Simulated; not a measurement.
FGaH₂Zn

```yaml
atoms:
  - { symbol: F, position_ang: [-2.1842, -0.2039, 0.0673] }
  - { symbol: Ga, position_ang: [-0.5057, -0.7843, 0.0943] }
  - { symbol: Zn, position_ang: [1.1036, 1.0448, -0.1590] }
  - { symbol: H, position_ang: [-0.4802, -2.3502, 0.2773] }
  - { symbol: H, position_ang: [2.1164, 2.2198, -0.3213] }
```

Geometry: PBE0-D4/def2-TZVP.

All numbers below come from an electronic-structure code, RKS PBE0-D4/def2-TZVPP.

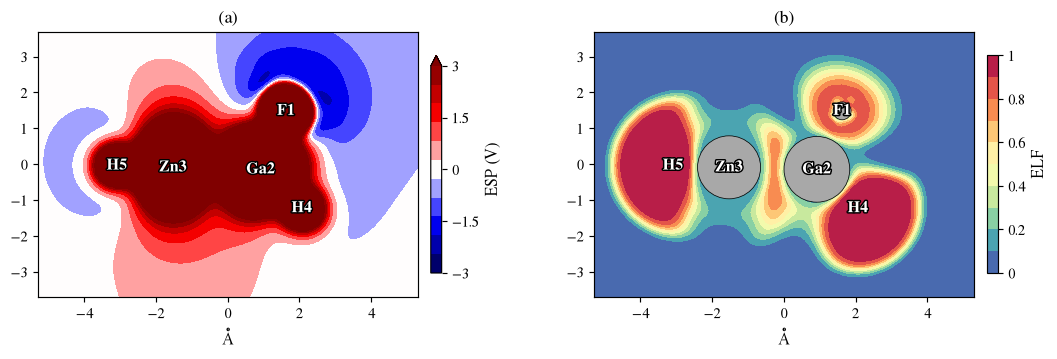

Figure 1. (a) molecular electrostatic potential; (b) electron localisation function on the molecular plane. Grey discs cover the atomic cores in the ELF map.

Q: What do the fields say about this system?

A: The section cuts through F, Ga, Zn and H sites. Ga–F (1.78 Å): the ELF peaks at about 0.85 in the valence shell of F, 0.6 Å from its nucleus, and is about 0.15 at the midpoint. Zn–H (1.56 Å): the ELF climbs to about 1 towards the hydrogen. Ga–H (1.58 Å): the ELF climbs to about 1 towards the hydrogen. The ELF also peaks beside F1, away from the bonds: lone-pair regions. In this plane, outside the dense part of the molecule, the potential is most negative (−2.0 V) near F1.

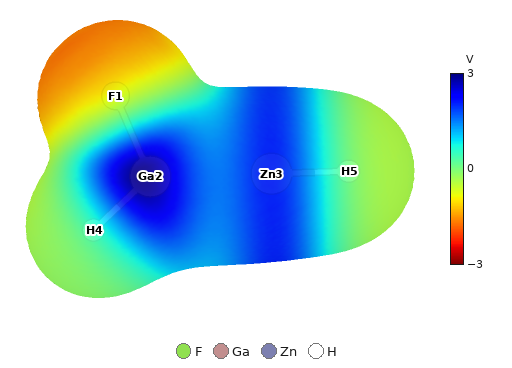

Figure 2. The molecular electrostatic potential painted on the density surface at 0.002 e/bohr³, seen across its widest extent; red is negative and blue positive.

Q: Where is the surface potential most negative and most positive?

A: The most negative region (about −1.7 V, or −39 kcal/mol for a unit charge) lies over F1, the most positive (about +2.8 V, or +65 kcal/mol for a unit charge) over Ga2.

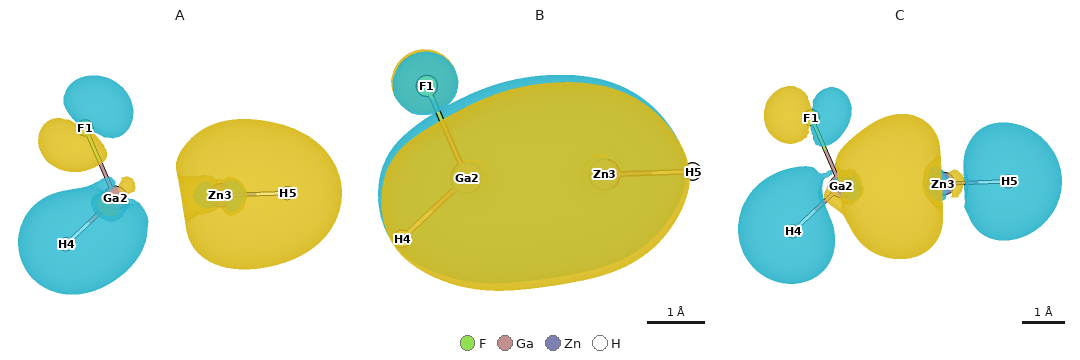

Figure 3. Three frontier orbitals at ±0.06 Å⁻³ᐟ² (yellow and cyan are the two phases), in no order.

Q: Order the three orbitals by energy and name them.

A: A is the HOMO−1 (−9.39 eV). It lies mainly on Zn3 (about 35 %), H5 (about 25 %), F1 (about 15 %), H4 (about 10 %) and Ga2 (about 10 %); it is symmetric in the molecular plane (an in-plane orbital: σ, lone-pair or in-plane π type). C is the HOMO (−7.17 eV). It lies mainly on Ga2 (about 35 %), Zn3 (about 30 %), H5 (about 15 %), H4 (about 15 %) and F1 (about 5 %); it is symmetric in the molecular plane (an in-plane orbital: σ, lone-pair or in-plane π type). B is the LUMO (−2.31 eV). By Hirshfeld shares it lies mainly on Ga2 (about 55 %) and Zn3 (about 40 %); it changes sign across the molecular plane (π type).

Q: What is the HOMO–LUMO gap?

A: 4.86 eV between the orbital energies.

Time and hardware: the PBE0-D4/def2-TZVPP single point behind this (5 atoms in its input) took 2.8 s of wall time on 2 threads of Arm Neoverse V2. Launch command: `dft run in.yaml --threads 2 --pin off --events-out ev --progress --plain --max-ram 4352MiB`. The host was shared, so the time is rough. The program was a development build.
